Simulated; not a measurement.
## CH8Si2: molecular dynamics (part 1 of 3)

- system: CH8Si2
- method: RKS B3LYP-D4/def2-SVP

It belongs to a series of runs on one base structure; here: dynamics from the highest image of the converged band. Figures and captions count atoms from 1; the log counts them from 0 in places.

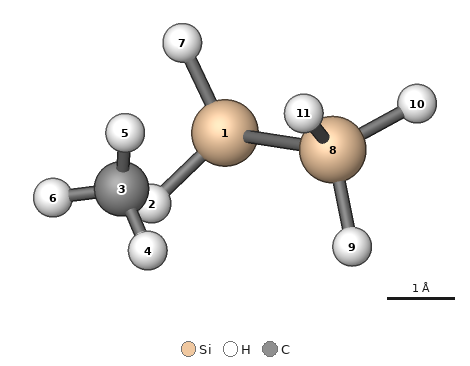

The input geometry (ball-and-stick view, seen at an oblique angle; atoms are numbered from 1 in the order of the input).

### The input
```yaml
crystal:
  periodic: [false, false, false]
  atoms:
    - { symbol: Si, position_ang: [-0.486865, 0.401394, 0.330531] }
    - { symbol: H, position_ang: [0.631776, 0.335477, 1.372684] }
    - { symbol: C, position_ang: [1.77053, -0.248907, 0.476358] }
    - { symbol: H, position_ang: [1.828117, -1.255238, 0.908848] }
    - { symbol: H, position_ang: [1.973054, -0.254375, -0.59982] }
    - { symbol: H, position_ang: [2.445954, 0.447564, 0.99014] }
    - { symbol: H, position_ang: [-0.097295, 1.411757, -0.710478] }
    - { symbol: Si, position_ang: [-0.868367, -1.667382, -0.718531] }
    - { symbol: H, position_ang: [-0.789284, -2.745504, 0.313534] }
    - { symbol: H, position_ang: [-2.234955, -1.692415, -1.321155] }
    - { symbol: H, position_ang: [0.123836, -1.980871, -1.795411] }
basis:
  gaussian: { orbitals: def2-SVP }
hamiltonian:
  xc: b3lyp
  dispersion: d4
md:
  timestep: 0.5
  n_steps: 200
  ensemble: nve
  temperature: 300.0
  initial_velocities: maxwell_boltzmann
  seed: 6894
```

Run on 2 threads of Arm Neoverse V1, 24 GiB of memory available, shared host.

Command:
```bash
dft run input.yaml --threads 2 --pin off --max-ram 3072MiB --backend cpu --events-out ev --progress --plain --runs-dir out
```

### What the program printed
```
Engine: dft, aarch64-unknown-linux-gnu
Functional definition: B3LYP
  parameter a0 = 0.2
  parameter ax = 0.72
  parameter ac = 0.81
  exchange = (1 - a0 - ax)*slater_x + ax*b88_x + a0*exact_x
  correlation = (1 - ac)*vwn_rpa_c + ac*lyp_c
957 factors; integrals over basis functions are off by at most 3.6e-4 eV
mean field evaluation 1: about -16909.0046 eV, gradient 4.7e1 eV
mean field evaluation 2: about -16897.4083 eV, gradient 7.1e1 eV
mean field evaluation 4: about -16915.1548 eV, gradient 4.7e0 eV
mean field evaluation 8: about -16915.2547 eV, gradient 5.5e-2 eV
mean field -16915.25475783 eV, -621.6241467787 hartree, gradient 6.2e-5 eV, S^2 0.000000; 0 other end points of the search recorded, 0 dependent functions left out
the calculation of the forces begins
reference -16915.25502349 eV, -621.6241565415 hartree; 21, 21 occupied and 69, 69 virtual orbitals, 957 factors
md step     0: t =     0.00 fs  T =   300.0 K  F+E_penalty+E_count = -16915.61871733 eV  E_kin = 0.349002 eV  conserved = -16915.26971533 eV  (23 SCF iters)
these checks for a lower state are left out or cut short: starts, cluster_reference, orbital_swaps, neighbouring_geometries, increment
957 factors; integrals over basis functions are off by at most 3.7e-4 eV
mean field evaluation 16: about -16915.2465 eV, gradient 1.6e-3 eV
mean field -16915.24907399 eV, -621.6239379014 hartree, gradient 2.7e-5 eV, S^2 0.000000; 0 other end points of the search recorded, 0 dependent functions left out
the calculation of the forces begins
reference -16915.24933948 eV, -621.6239476580 hartree; 21, 21 occupied and 69, 69 virtual orbitals, 957 factors
md step     1: t =     0.50 fs  T =   296.0 K  F+E_penalty+E_count = -16915.61393280 eV  E_kin = 0.344313 eV  conserved = -16915.26962013 eV  (23 SCF iters, 3 dispersion substeps)
[... from here on the SCF iterations and repeated set-up lines of each step are left out, up to the last step ...]
md step     2: t =     1.00 fs  T =   285.0 K  F+E_penalty+E_count = -16915.60099342 eV  E_kin = 0.331573 eV  conserved = -16915.26942079 eV  (23 SCF iters, 3 dispersion substeps)
md step     3: t =     1.50 fs  T =   269.7 K  F+E_penalty+E_count = -16915.58293543 eV  E_kin = 0.313760 eV  conserved = -16915.26917571 eV  (23 SCF iters, 3 dispersion substeps)
md step     4: t =     2.00 fs  T =   253.2 K  F+E_penalty+E_count = -16915.56354118 eV  E_kin = 0.294594 eV  conserved = -16915.26894669 eV  (23 SCF iters, 3 dispersion substeps)
md step     5: t =     2.50 fs  T =   238.6 K  F+E_penalty+E_count = -16915.54637102 eV  E_kin = 0.277587 eV  conserved = -16915.26878434 eV  (22 SCF iters, 3 dispersion substeps)
md step     6: t =     3.00 fs  T =   228.0 K  F+E_penalty+E_count = -16915.53395732 eV  E_kin = 0.265236 eV  conserved = -16915.26872177 eV  (22 SCF iters, 3 dispersion substeps)
md step     7: t =     3.50 fs  T =   222.2 K  F+E_penalty+E_count = -16915.52728197 eV  E_kin = 0.258514 eV  conserved = -16915.26876789 eV  (22 SCF iters, 3 dispersion substeps)
md step     8: t =     4.00 fs  T =   220.7 K  F+E_penalty+E_count = -16915.52562089 eV  E_kin = 0.256712 eV  conserved = -16915.26890912 eV  (23 SCF iters, 3 dispersion substeps)
md step     9: t =     4.50 fs  T =   221.5 K  F+E_penalty+E_count = -16915.52677582 eV  E_kin = 0.257669 eV  conserved = -16915.26910702 eV  (22 SCF iters, 3 dispersion substeps)
md step    10: t =     5.00 fs  T =   222.1 K  F+E_penalty+E_count = -16915.52768706 eV  E_kin = 0.258382 eV  conserved = -16915.26930493 eV  (24 SCF iters, 3 dispersion substeps)
md step    11: t =     5.50 fs  T =   220.0 K  F+E_penalty+E_count = -16915.52533080 eV  E_kin = 0.255892 eV  conserved = -16915.26943887 eV  (24 SCF iters, 3 dispersion substeps)
md step    12: t =     6.00 fs  T =   213.4 K  F+E_penalty+E_count = -16915.51771477 eV  E_kin = 0.248259 eV  conserved = -16915.26945623 eV  (24 SCF iters, 3 dispersion substeps)
md step    13: t =     6.50 fs  T =   202.3 K  F+E_penalty+E_count = -16915.50467793 eV  E_kin = 0.235340 eV  conserved = -16915.26933803 eV  (24 SCF iters, 3 dispersion substeps)
md step    14: t =     7.00 fs  T =   188.3 K  F+E_penalty+E_count = -16915.48815313 eV  E_kin = 0.219038 eV  conserved = -16915.26911556 eV  (25 SCF iters, 3 dispersion substeps)
md step    15: t =     7.50 fs  T =   174.3 K  F+E_penalty+E_count = -16915.47165354 eV  E_kin = 0.202786 eV  conserved = -16915.26886750 eV  (25 SCF iters, 3 dispersion substeps)
md step    16: t =     8.00 fs  T =   163.6 K  F+E_penalty+E_count = -16915.45904906 eV  E_kin = 0.190360 eV  conserved = -16915.26868934 eV  (22 SCF iters, 3 dispersion substeps)
md step    17: t =     8.50 fs  T =   158.6 K  F+E_penalty+E_count = -16915.45310547 eV  E_kin = 0.184460 eV  conserved = -16915.26864596 eV  (22 SCF iters, 3 dispersion substeps)
md step    18: t =     9.00 fs  T =   159.7 K  F+E_penalty+E_count = -16915.45449424 eV  E_kin = 0.185755 eV  conserved = -16915.26873878 eV  (22 SCF iters, 3 dispersion substeps)
md step    19: t =     9.50 fs  T =   165.8 K  F+E_penalty+E_count = -16915.46178035 eV  E_kin = 0.192876 eV  conserved = -16915.26890472 eV  (26 SCF iters, 3 dispersion substeps)
md step    20: t =    10.00 fs  T =   174.8 K  F+E_penalty+E_count = -16915.47237005 eV  E_kin = 0.203314 eV  conserved = -16915.26905645 eV  (23 SCF iters, 3 dispersion substeps)
md step    21: t =    10.50 fs  T =   184.6 K  F+E_penalty+E_count = -16915.48386574 eV  E_kin = 0.214741 eV  conserved = -16915.26912442 eV  (23 SCF iters, 3 dispersion substeps)
md step    22: t =    11.00 fs  T =   194.3 K  F+E_penalty+E_count = -16915.49517267 eV  E_kin = 0.226091 eV  conserved = -16915.26908179 eV  (23 SCF iters, 3 dispersion substeps)
md step    23: t =    11.50 fs  T =   204.6 K  F+E_penalty+E_count = -16915.50695860 eV  E_kin = 0.238013 eV  conserved = -16915.26894585 eV  (23 SCF iters, 3 dispersion substeps)
md step    24: t =    12.00 fs  T =   217.2 K  F+E_penalty+E_count = -16915.52143194 eV  E_kin = 0.252671 eV  conserved = -16915.26876079 eV  (23 SCF iters, 3 dispersion substeps)
md step    25: t =    12.50 fs  T =   234.7 K  F+E_penalty+E_count = -16915.54164675 eV  E_kin = 0.273067 eV  conserved = -16915.26857952 eV  (24 SCF iters, 3 dispersion substeps)
md step    26: t =    13.00 fs  T =   259.7 K  F+E_penalty+E_count = -16915.57060980 eV  E_kin = 0.302157 eV  conserved = -16915.26845321 eV  (24 SCF iters, 3 dispersion substeps)
md step    27: t =    13.50 fs  T =   294.0 K  F+E_penalty+E_count = -16915.61043867 eV  E_kin = 0.342014 eV  conserved = -16915.26842506 eV  (24 SCF iters, 3 dispersion substeps)
md step    28: t =    14.00 fs  T =   338.0 K  F+E_penalty+E_count = -16915.66171634 eV  E_kin = 0.393185 eV  conserved = -16915.26853123 eV  (24 SCF iters, 3 dispersion substeps)
md step    29: t =    14.50 fs  T =   390.4 K  F+E_penalty+E_count = -16915.72301445 eV  E_kin = 0.454205 eV  conserved = -16915.26880993 eV  (24 SCF iters, 3 dispersion substeps)
md step    30: t =    15.00 fs  T =   448.0 K  F+E_penalty+E_count = -16915.79045660 eV  E_kin = 0.521158 eV  conserved = -16915.26929850 eV  (25 SCF iters, 3 dispersion substeps)
md step    31: t =    15.50 fs  T =   504.8 K  F+E_penalty+E_count = -16915.85730058 eV  E_kin = 0.587272 eV  conserved = -16915.27002867 eV  (24 SCF iters, 3 dispersion substeps)
md step    32: t =    16.00 fs  T =   552.5 K  F+E_penalty+E_count = -16915.91368989 eV  E_kin = 0.642701 eV  conserved = -16915.27098900 eV  (25 SCF iters, 3 dispersion substeps)
md step    33: t =    16.50 fs  T =   580.3 K  F+E_penalty+E_count = -16915.94714375 eV  E_kin = 0.675098 eV  conserved = -16915.27204607 eV  (23 SCF iters, 3 dispersion substeps)
md step    34: t =    17.00 fs  T =   577.7 K  F+E_penalty+E_count = -16915.94494021 eV  E_kin = 0.672108 eV  conserved = -16915.27283204 eV  (23 SCF iters, 3 dispersion substeps)
md step    35: t =    17.50 fs  T =   539.1 K  F+E_penalty+E_count = -16915.89985125 eV  E_kin = 0.627135 eV  conserved = -16915.27271584 eV  (24 SCF iters, 3 dispersion substeps)
md step    36: t =    18.00 fs  T =   471.1 K  F+E_penalty+E_count = -16915.81917160 eV  E_kin = 0.548047 eV  conserved = -16915.27112422 eV  (24 SCF iters, 3 dispersion substeps)
md step    37: t =    18.50 fs  T =   398.4 K  F+E_penalty+E_count = -16915.73177688 eV  E_kin = 0.463425 eV  conserved = -16915.26835229 eV  (24 SCF iters, 3 dispersion substeps)
md step    38: t =    19.00 fs  T =   357.4 K  F+E_penalty+E_count = -16915.68186919 eV  E_kin = 0.415781 eV  conserved = -16915.26608819 eV  (24 SCF iters, 3 dispersion substeps)
md step    39: t =    19.50 fs  T =   376.1 K  F+E_penalty+E_count = -16915.70372367 eV  E_kin = 0.437481 eV  conserved = -16915.26624284 eV  (24 SCF iters, 3 dispersion substeps)
md step    40: t =    20.00 fs  T =   452.2 K  F+E_penalty+E_count = -16915.79488664 eV  E_kin = 0.526075 eV  conserved = -16915.26881141 eV  (24 SCF iters, 3 dispersion substeps)
md step    41: t =    20.50 fs  T =   554.1 K  F+E_penalty+E_count = -16915.91640053 eV  E_kin = 0.644569 eV  conserved = -16915.27183188 eV  (25 SCF iters, 3 dispersion substeps)
md step    42: t =    21.00 fs  T =   642.1 K  F+E_penalty+E_count = -16916.02053113 eV  E_kin = 0.746999 eV  conserved = -16915.27353173 eV  (24 SCF iters, 3 dispersion substeps)
md step    43: t =    21.50 fs  T =   690.9 K  F+E_penalty+E_count = -16916.07727950 eV  E_kin = 0.803695 eV  conserved = -16915.27358495 eV  (24 SCF iters, 3 dispersion substeps)
md step    44: t =    22.00 fs  T =   695.0 K  F+E_penalty+E_count = -16916.08108630 eV  E_kin = 0.808479 eV  conserved = -16915.27260747 eV  (24 SCF iters, 3 dispersion substeps)
md step    45: t =    22.50 fs  T =   663.4 K  F+E_penalty+E_count = -16916.04308281 eV  E_kin = 0.771775 eV  conserved = -16915.27130760 eV  (24 SCF iters, 3 dispersion substeps)
md step    46: t =    23.00 fs  T =   610.9 K  F+E_penalty+E_count = -16915.98080805 eV  E_kin = 0.710689 eV  conserved = -16915.27011883 eV  (23 SCF iters, 3 dispersion substeps)
md step    47: t =    23.50 fs  T =   551.9 K  F+E_penalty+E_count = -16915.91131769 eV  E_kin = 0.642098 eV  conserved = -16915.26921964 eV  (23 SCF iters, 3 dispersion substeps)
md step    48: t =    24.00 fs  T =   498.0 K  F+E_penalty+E_count = -16915.84801140 eV  E_kin = 0.579372 eV  conserved = -16915.26863943 eV  (23 SCF iters, 3 dispersion substeps)
md step    49: t =    24.50 fs  T =   456.8 K  F+E_penalty+E_count = -16915.79978029 eV  E_kin = 0.531438 eV  conserved = -16915.26834221 eV  (23 SCF iters, 3 dispersion substeps)
md step    50: t =    25.00 fs  T =   432.4 K  F+E_penalty+E_count = -16915.77125921 eV  E_kin = 0.502991 eV  conserved = -16915.26826809 eV  (24 SCF iters, 3 dispersion substeps)
md step    51: t =    25.50 fs  T =   425.7 K  F+E_penalty+E_count = -16915.76356743 eV  E_kin = 0.495217 eV  conserved = -16915.26835012 eV  (24 SCF iters, 3 dispersion substeps)
md step    52: t =    26.00 fs  T =   435.6 K  F+E_penalty+E_count = -16915.77530675 eV  E_kin = 0.506786 eV  conserved = -16915.26852116 eV  (23 SCF iters, 3 dispersion substeps)
md step    53: t =    26.50 fs  T =   459.8 K  F+E_penalty+E_count = -16915.80367305 eV  E_kin = 0.534954 eV  conserved = -16915.26871938 eV  (24 SCF iters, 3 dispersion substeps)
md step    54: t =    27.00 fs  T =   495.7 K  F+E_penalty+E_count = -16915.84551468 eV  E_kin = 0.576619 eV  conserved = -16915.26889616 eV  (24 SCF iters, 3 dispersion substeps)
md step    55: t =    27.50 fs  T =   540.8 K  F+E_penalty+E_count = -16915.89812191 eV  E_kin = 0.629092 eV  conserved = -16915.26903000 eV  (24 SCF iters, 3 dispersion substeps)
md step    56: t =    28.00 fs  T =   593.3 K  F+E_penalty+E_count = -16915.95933618 eV  E_kin = 0.690188 eV  conserved = -16915.26914817 eV  (24 SCF iters, 3 dispersion substeps)
md step    57: t =    28.50 fs  T =   651.2 K  F+E_penalty+E_count = -16916.02694527 eV  E_kin = 0.757621 eV  conserved = -16915.26932452 eV  (24 SCF iters, 3 dispersion substeps)
md step    58: t =    29.00 fs  T =   712.1 K  F+E_penalty+E_count = -16916.09809710 eV  E_kin = 0.828407 eV  conserved = -16915.26969005 eV  (23 SCF iters, 3 dispersion substeps)
md step    59: t =    29.50 fs  T =   771.3 K  F+E_penalty+E_count = -16916.16764440 eV  E_kin = 0.897249 eV  conserved = -16915.27039544 eV  (24 SCF iters, 3 dispersion substeps)
md step    60: t =    30.00 fs  T =   820.3 K  F+E_penalty+E_count = -16916.22578795 eV  E_kin = 0.954308 eV  conserved = -16915.27147985 eV  (23 SCF iters, 3 dispersion substeps)
md step    61: t =    30.50 fs  T =   846.7 K  F+E_penalty+E_count = -16916.25774417 eV  E_kin = 0.985034 eV  conserved = -16915.27270985 eV  (23 SCF iters, 3 dispersion substeps)
md step    62: t =    31.00 fs  T =   837.5 K  F+E_penalty+E_count = -16916.24769644 eV  E_kin = 0.974241 eV  conserved = -16915.27345562 eV  (23 SCF iters, 3 dispersion substeps)
md step    63: t =    31.50 fs  T =   787.0 K  F+E_penalty+E_count = -16916.18834066 eV  E_kin = 0.915493 eV  conserved = -16915.27284745 eV  (25 SCF iters, 3 dispersion substeps)
md step    64: t =    32.00 fs  T =   707.0 K  F+E_penalty+E_count = -16916.09302889 eV  E_kin = 0.822522 eV  conserved = -16915.27050708 eV  (24 SCF iters, 3 dispersion substeps)
md step    65: t =    32.50 fs  T =   629.3 K  F+E_penalty+E_count = -16915.99962208 eV  E_kin = 0.732108 eV  conserved = -16915.26751430 eV  (23 SCF iters, 3 dispersion substeps)
md step    66: t =    33.00 fs  T =   590.9 K  F+E_penalty+E_count = -16915.95346333 eV  E_kin = 0.687362 eV  conserved = -16915.26610084 eV  (23 SCF iters, 3 dispersion substeps)
md step    67: t =    33.50 fs  T =   608.7 K  F+E_penalty+E_count = -16915.97553728 eV  E_kin = 0.708106 eV  conserved = -16915.26743142 eV  (24 SCF iters, 3 dispersion substeps)
md step    68: t =    34.00 fs  T =   667.0 K  F+E_penalty+E_count = -16916.04623483 eV  E_kin = 0.776005 eV  conserved = -16915.27023030 eV  (24 SCF iters, 3 dispersion substeps)
md step    69: t =    34.50 fs  T =   731.1 K  F+E_penalty+E_count = -16916.12286274 eV  E_kin = 0.850482 eV  conserved = -16915.27238051 eV  (24 SCF iters, 3 dispersion substeps)
md step    70: t =    35.00 fs  T =   771.2 K  F+E_penalty+E_count = -16916.17009571 eV  E_kin = 0.897139 eV  conserved = -16915.27295630 eV  (24 SCF iters, 3 dispersion substeps)
md step    71: t =    35.50 fs  T =   776.0 K  F+E_penalty+E_count = -16916.17511053 eV  E_kin = 0.902788 eV  conserved = -16915.27232269 eV  (24 SCF iters, 3 dispersion substeps)
md step    72: t =    36.00 fs  T =   750.2 K  F+E_penalty+E_count = -16916.14396753 eV  E_kin = 0.872753 eV  conserved = -16915.27121449 eV  (24 SCF iters, 3 dispersion substeps)
md step    73: t =    36.50 fs  T =   705.9 K  F+E_penalty+E_count = -16916.09132746 eV  E_kin = 0.821183 eV  conserved = -16915.27014420 eV  (24 SCF iters, 3 dispersion substeps)
md step    74: t =    37.00 fs  T =   656.0 K  F+E_penalty+E_count = -16916.03252202 eV  E_kin = 0.763203 eV  conserved = -16915.26931860 eV  (24 SCF iters, 3 dispersion substeps)
md step    75: t =    37.50 fs  T =   611.3 K  F+E_penalty+E_count = -16915.97990028 eV  E_kin = 0.711142 eV  conserved = -16915.26875847 eV  (24 SCF iters, 3 dispersion substeps)
md step    76: t =    38.00 fs  T =   579.1 K  F+E_penalty+E_count = -16915.94207322 eV  E_kin = 0.673662 eV  conserved = -16915.26841139 eV  (24 SCF iters, 3 dispersion substeps)
md step    77: t =    38.50 fs  T =   564.1 K  F+E_penalty+E_count = -16915.92443232 eV  E_kin = 0.656207 eV  conserved = -16915.26822573 eV  (25 SCF iters, 3 dispersion substeps)
md step    78: t =    39.00 fs  T =   568.8 K  F+E_penalty+E_count = -16915.92984714 eV  E_kin = 0.661663 eV  conserved = -16915.26818383 eV  (24 SCF iters, 3 dispersion substeps)
md step    79: t =    39.50 fs  T =   593.6 K  F+E_penalty+E_count = -16915.95892347 eV  E_kin = 0.690607 eV  conserved = -16915.26831614 eV  (24 SCF iters, 3 dispersion substeps)
md step    80: t =    40.00 fs  T =   636.8 K  F+E_penalty+E_count = -16916.00953864 eV  E_kin = 0.740845 eV  conserved = -16915.26869364 eV  (24 SCF iters, 3 dispersion substeps)
md step    81: t =    40.50 fs  T =   693.1 K  F+E_penalty+E_count = -16916.07577047 eV  E_kin = 0.806365 eV  conserved = -16915.26940508 eV  (24 SCF iters, 3 dispersion substeps)
md step    82: t =    41.00 fs  T =   753.2 K  F+E_penalty+E_count = -16916.14668632 eV  E_kin = 0.876175 eV  conserved = -16915.27051119 eV  (24 SCF iters, 3 dispersion substeps)
md step    83: t =    41.50 fs  T =   802.7 K  F+E_penalty+E_count = -16916.20578344 eV  E_kin = 0.933826 eV  conserved = -16915.27195719 eV  (23 SCF iters, 3 dispersion substeps)
md step    84: t =    42.00 fs  T =   824.3 K  F+E_penalty+E_count = -16916.23240733 eV  E_kin = 0.958978 eV  conserved = -16915.27342982 eV  (24 SCF iters, 3 dispersion substeps)
md step    85: t =    42.50 fs  T =   802.0 K  F+E_penalty+E_count = -16916.20719109 eV  E_kin = 0.932980 eV  conserved = -16915.27421110 eV  (23 SCF iters, 3 dispersion substeps)
md step    86: t =    43.00 fs  T =   730.5 K  F+E_penalty+E_count = -16916.12316383 eV  E_kin = 0.849844 eV  conserved = -16915.27331950 eV  (24 SCF iters, 3 dispersion substeps)
md step    87: t =    43.50 fs  T =   626.7 K  F+E_penalty+E_count = -16915.99943553 eV  E_kin = 0.729064 eV  conserved = -16915.27037174 eV  (23 SCF iters, 3 dispersion substeps)
md step    88: t =    44.00 fs  T =   530.9 K  F+E_penalty+E_count = -16915.88441487 eV  E_kin = 0.617615 eV  conserved = -16915.26680036 eV  (24 SCF iters, 3 dispersion substeps)
md step    89: t =    44.50 fs  T =   487.8 K  F+E_penalty+E_count = -16915.83285595 eV  E_kin = 0.567454 eV  conserved = -16915.26540150 eV  (24 SCF iters, 3 dispersion substeps)
md step    90: t =    45.00 fs  T =   514.3 K  F+E_penalty+E_count = -16915.86574278 eV  E_kin = 0.598351 eV  conserved = -16915.26739137 eV  (24 SCF iters, 3 dispersion substeps)
md step    91: t =    45.50 fs  T =   586.7 K  F+E_penalty+E_count = -16915.95339456 eV  E_kin = 0.682523 eV  conserved = -16915.27087169 eV  (24 SCF iters, 3 dispersion substeps)
md step    92: t =    46.00 fs  T =   660.7 K  F+E_penalty+E_count = -16916.04183844 eV  E_kin = 0.768603 eV  conserved = -16915.27323556 eV  (24 SCF iters, 3 dispersion substeps)
md step    93: t =    46.50 fs  T =   702.5 K  F+E_penalty+E_count = -16916.09088235 eV  E_kin = 0.817265 eV  conserved = -16915.27361702 eV  (24 SCF iters, 3 dispersion substeps)
md step    94: t =    47.00 fs  T =   701.9 K  F+E_penalty+E_count = -16916.08923642 eV  E_kin = 0.816577 eV  conserved = -16915.27265904 eV  (25 SCF iters, 3 dispersion substeps)
md step    95: t =    47.50 fs  T =   666.9 K  F+E_penalty+E_count = -16916.04713202 eV  E_kin = 0.775861 eV  conserved = -16915.27127127 eV  (24 SCF iters, 3 dispersion substeps)
md step    96: t =    48.00 fs  T =   613.1 K  F+E_penalty+E_count = -16915.98325597 eV  E_kin = 0.713249 eV  conserved = -16915.27000667 eV  (24 SCF iters, 3 dispersion substeps)
md step    97: t =    48.50 fs  T =   556.0 K  F+E_penalty+E_count = -16915.91592897 eV  E_kin = 0.646871 eV  conserved = -16915.26905798 eV  (24 SCF iters, 3 dispersion substeps)
md step    98: t =    49.00 fs  T =   508.1 K  F+E_penalty+E_count = -16915.85948533 eV  E_kin = 0.591055 eV  conserved = -16915.26843029 eV  (25 SCF iters, 3 dispersion substeps)
md step    99: t =    49.50 fs  T =   477.6 K  F+E_penalty+E_count = -16915.82365671 eV  E_kin = 0.555585 eV  conserved = -16915.26807214 eV  (26 SCF iters, 3 dispersion substeps)
md step   100: t =    50.00 fs  T =   469.4 K  F+E_penalty+E_count = -16915.81405633 eV  E_kin = 0.546116 eV  conserved = -16915.26794025 eV  (26 SCF iters, 3 dispersion substeps)
md step   101: t =    50.50 fs  T =   485.4 K  F+E_penalty+E_count = -16915.83275068 eV  E_kin = 0.564732 eV  conserved = -16915.26801825 eV  (23 SCF iters, 3 dispersion substeps)
```

Timing: the B3LYP-D4/def2-SVP dynamics run behind this (11 atoms in its input) needed 5.8 min (wall time) on 2 threads of Arm Neoverse V1. The machine was shared with other jobs. The program was a development build.
